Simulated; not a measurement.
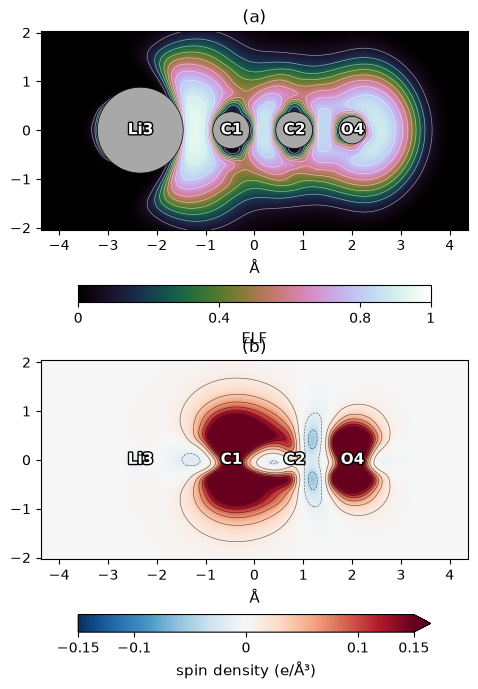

Figure 1: C₂LiO (doublet). (a) ELF; (b) spin density (α minus β) on a plane that holds the molecular axis. Grey discs cover the atomic cores in the ELF map.

Geometry: B3LYP-D3(BJ)/6-311G**.

These are results of an electronic-structure code, isolated molecule in a Gaussian basis; Kohn-Sham density functional theory, functional PBE0, not measurements.

What does the map show?

The plane passes through C, Li and O nuclei. C–O (1.19 Å): the ELF peaks at about 0.85 between the atoms (a multiple bond). C–C (1.29 Å): the ELF peaks at about 0.85 between the atoms (a multiple bond). C–Li (1.86 Å): the ELF peaks at about 0.95 in the valence shell of C, 0.8 Å from its nucleus, and is about 0.90 at the midpoint. The ELF also peaks beside O4, away from the bonds: non-bonding electrons, paired or unpaired. The unpaired spin (1 electron) lies mostly on C1 (about 0.6), O4 (about 0.2) and C2 (about 0.2), in electrons by Hirshfeld's partition.

The run behind this (4 atoms in its input) took 13 s of wall time on one thread of AMD EPYC (Zen 3). The command was `dft run input.yaml --threads 1 --pin off --max-ram 2610MiB --events-out events.jsonl --progress --plain --runs-dir runs`. The host was shared, so the time is rough. The program was a development build.
